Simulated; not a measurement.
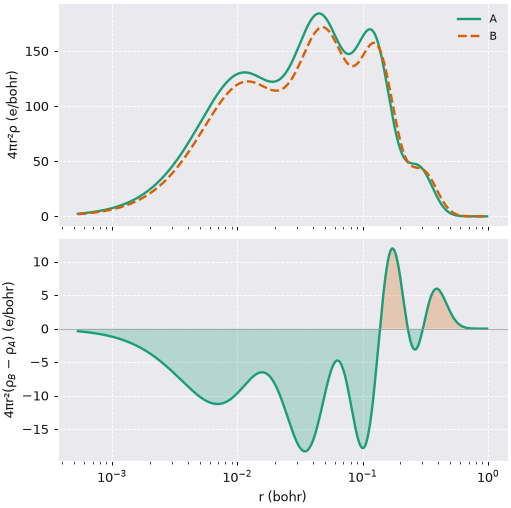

Two nuclei with the same 36 electrons, [Kr], were computed: Fm⁶⁴⁺; Pu⁵⁸⁺. All numbers are computed, not measured: non-relativistic Kohn-Sham, PBE, spin-polarised, spherical densities, point nucleus (the in-house radial solver).

The plot shows both radial densities and the radial density of run B less that of run A; on the logarithmic r axis, areas aren't charges.

Assign A and B and describe the change of the density.

A is Fm⁶⁴⁺; B is Pu⁵⁸⁺. B holds 1.7 electrons more than A where the difference is positive (most at r = 0.17 bohr) and 1.7 electrons fewer where it is negative (most at r = 0.035 bohr), with no net change. The larger nuclear charge draws every shell in.

Timing: of two timed runs behind this, the shorter needed 0.19 s of wall time and the longer 0.2 s, on one thread (processor not recorded).
